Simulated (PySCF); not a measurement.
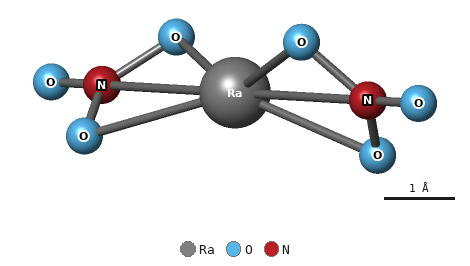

*The structure (ball-and-stick view, seen at a tilt). Sticks mark near contacts.*

**Single-point calculation of RaN2O6**

- system: RaN2O6 (Ra(NO3)2)
- method: RKS PBE0, Ra CRENBL with ECP78, O def2-SVP, N def2-SVP; non-relativistic Hamiltonian with a scalar-relativistic core potential; density fitting (PySCF 2.14.0)

It belongs to a series of runs on one base structure; here: finer grid at the relaxed geometry.

## The input
```python
mol = gto.M(atom='''
Ra    -0.00000     0.00000    -0.00000
O      0.76310     0.76310     2.46738
O     -0.76310    -0.76310     2.46738
N     -0.00000     0.00000     3.13663
O     -0.00000     0.00000     4.33287
O      0.76310    -0.76310    -2.46738
O     -0.76310     0.76310    -2.46738
N      0.00000    -0.00000    -3.13663
O      0.00000    -0.00000    -4.33287''',
    basis={'Ra': 'CRENBL', 'O': 'def2-SVP', 'N': 'def2-SVP'},
    ecp={'Ra': 'CRENBL'},
    charge=0, spin=0)
mf = dft.RKS(mol, xc='PBE0')
mf.grids.atom_grid = (75, 302)  # f atoms: at least (60, 302), unpruned
mf = mf.density_fit()  # Ra AutoAux, O def2-universal-JKFIT, N def2-universal-JKFIT
mf.conv_tol = 1e-09; mf.max_cycle = 55
mf.kernel(dm0)
```

The script is an equivalent of the set-up of the self-consistent field. The run itself was carried out by a driver, which started from the orbitals of the step before it where there was one and computed the further properties.

Machine: 4 threads of Arm Neoverse V2, 24 GiB of memory available, shared host.

Command:
```bash
OMP_NUM_THREADS=4 python <driver script>
```

## Output
```
init E= -583.851553652319
  HOMO = -0.2873056068265  LUMO = -0.0731651281504924  gap/eV = 5.82706
cycle= 1 E= -583.851553974578  delta_E= -3.22e-07  |g|= 0.000225  |ddm|= 0.00582
  HOMO = -0.287285023442506  LUMO = -0.0731611417894626  gap/eV = 5.82661
cycle= 2 E= -583.851553957854  delta_E= 1.67e-08  |g|= 0.000378  |ddm|= 0.000525
  HOMO = -0.287291835412512  LUMO = -0.0731655633858139  gap/eV = 5.82667
cycle= 3 E= -583.851553983759  delta_E= -2.59e-08  |g|= 6.48e-05  |ddm|= 0.000411
  HOMO = -0.287294994733318  LUMO = -0.0731643358558927  gap/eV = 5.82679
cycle= 4 E= -583.851553984356  delta_E= -5.98e-10  |g|= 3.57e-05  |ddm|= 8.13e-05
  HOMO = -0.287294329997404  LUMO = -0.073164658667924  gap/eV = 5.82677
cycle= 5 E= -583.851553984578  delta_E= -2.22e-10  |g|= 6.27e-06  |ddm|= 3.01e-05
  HOMO = -0.287293499935835  LUMO = -0.0731646024391495  gap/eV = 5.82674
Extra cycle  E= -583.85155398457  delta_E= 8.19e-12  |g|= 8.73e-06  |ddm|= 2.07e-05
converged SCF energy = -583.85155398457
```

## Summary

```tsv
quantity	value
outcome	converged
total energy	−583.851554 hartree
HOMO	−7.82 eV
LUMO	−1.99 eV
largest force (length of the vector)	0.014 eV/Å
dipole moment	0.00 D
wall time	20 s (CPU time 82 s)
peak memory	1.7 GiB
```
